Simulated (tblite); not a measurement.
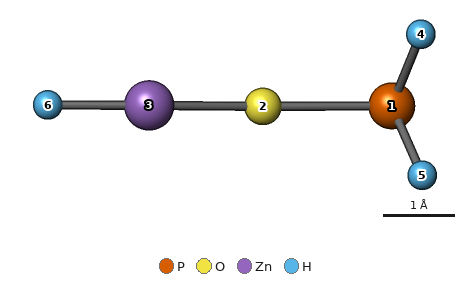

*The input geometry (ball-and-stick view, seen on its broad side; atoms are numbered from 1 in the order of the input). Sticks mark near contacts.*

Bond lengths as drawn: H–P 1.41 Å, H–Zn 1.45 Å, O–P 1.85 Å and O–Zn 1.71 Å.

## Energy and gradient calculation, with input and output: ZnPH₃O

System: ZnPH₃O, SMILES P[O][ZnH].
Method: GFN2-xTB, U-SCC (tblite 0.8.0).

A bond length was changed on purpose from its optimised value.

## Input file (script.py)
```python
"""GFN2-xTB energy and gradient"""
import json
import numpy as np
from tblite.interface import Calculator
from tblite.interface import symbols_to_numbers

symbols = list(map(str, np.loadtxt("molecule.xyz", skiprows=2, usecols=0, dtype=str, ndmin=1)))
numbers = np.array(symbols_to_numbers(symbols))
positions = np.loadtxt("molecule.xyz", skiprows=2, usecols=(1, 2, 3), ndmin=2) / 0.5291772

tb = Calculator("GFN2-xTB", numbers, positions, charge=0, uhf=0)
tb.set("verbosity", 0)
tb.set("accuracy", 0.1)
tb.add("spin-polarization", 1.0)
result = tb.singlepoint()

print(f"Total energy: {result.get('energy'):.8f} Eh")
eps = np.atleast_2d(result.get("orbital-energies")) * 27.211386
occ = np.atleast_2d(result.get("orbital-occupations"))
filled = occ.sum(axis=0) if eps.shape[0] == 1 else occ[0]
homo = np.nonzero(filled > 0.5)[0].max()
print(f"HOMO {eps[0, homo]:.4f} eV")
if homo + 1 < eps.shape[1]:
    print(f"LUMO {eps[0, homo + 1]:.4f} eV, gap {eps[0, homo + 1] - eps[0, homo]:.4f} eV")
mu = result.get("dipole") * 2.541746
print(f"dipole: {np.linalg.norm(mu):.4f} D, components " + " ".join(f"{c:.4f}" for c in mu))
q = result.get("charges")
g = result.get("gradient")
print("atom     charge      dE/dx        dE/dy        dE/dz   (Eh/bohr)")
for i, s in enumerate(symbols):
    print(f"{s:<2}{i + 1:<3} {q[i]:9.4f} {g[i, 0]:12.7f} {g[i, 1]:12.7f} {g[i, 2]:12.7f}")
print(f"gradient norm {np.linalg.norm(g):.6f} Eh/bohr")
out = {k: np.asarray(result.get(k)).tolist() for k in ("energy", "gradient", "charges", "dipole", "orbital-energies", "orbital-occupations")}
out.update(symbols=symbols, positions=(positions * 0.529177210903).tolist())
json.dump(out, open("results.json", "w"))
```

## File molecule.xyz
```
6
start geometry
P     -0.601026    -0.148722    -1.706521
O      0.380490    -0.079320    -0.137890
Zn     1.049100     0.027120     1.428920
H     -1.707056    -0.908312    -1.258021
H     -1.371516     1.028448    -1.561771
H      1.865950     0.053620     2.621520
```

Hardware: 1 thread of Intel Xeon @ 2.70GHz, 189 GiB of memory available, shared host.

Command:
```bash
python script.py
```

## The program's output
```
Total energy: -8.66914220 Eh
HOMO -10.5740 eV
LUMO -6.9224 eV, gap 3.6516 eV
dipole: 1.9968 D, components -1.3256 0.4319 1.4295
atom     charge      dE/dx        dE/dy        dE/dz   (Eh/bohr)
P 1      0.1120   -0.0372426   -0.0017992   -0.0564908
O 2     -0.5238    0.0408079    0.0013225    0.0555141
Zn3      0.2982    0.0036562    0.0004844    0.0076001
H 4      0.0572   -0.0038068   -0.0008134   -0.0030715
H 5      0.0572   -0.0034875    0.0008367   -0.0036805
H 6     -0.0008    0.0000728   -0.0000309    0.0001285
gradient norm 0.097225 Eh/bohr
```

## Key numbers

```csv
quantity,value
outcome,converged
total energy,−8.669142 hartree
basis functions,20
largest force,3.544 eV/Å
HOMO,−10.57 eV
LUMO,−6.92 eV
dipole moment,2.00 D
peak memory,0.067 GiB
```

Cost: the tblite run behind this (6 atoms in its input) needed 0.19 s on one thread of Intel Xeon at 2.7 GHz. The machine was shared with other jobs, which can slow a run.
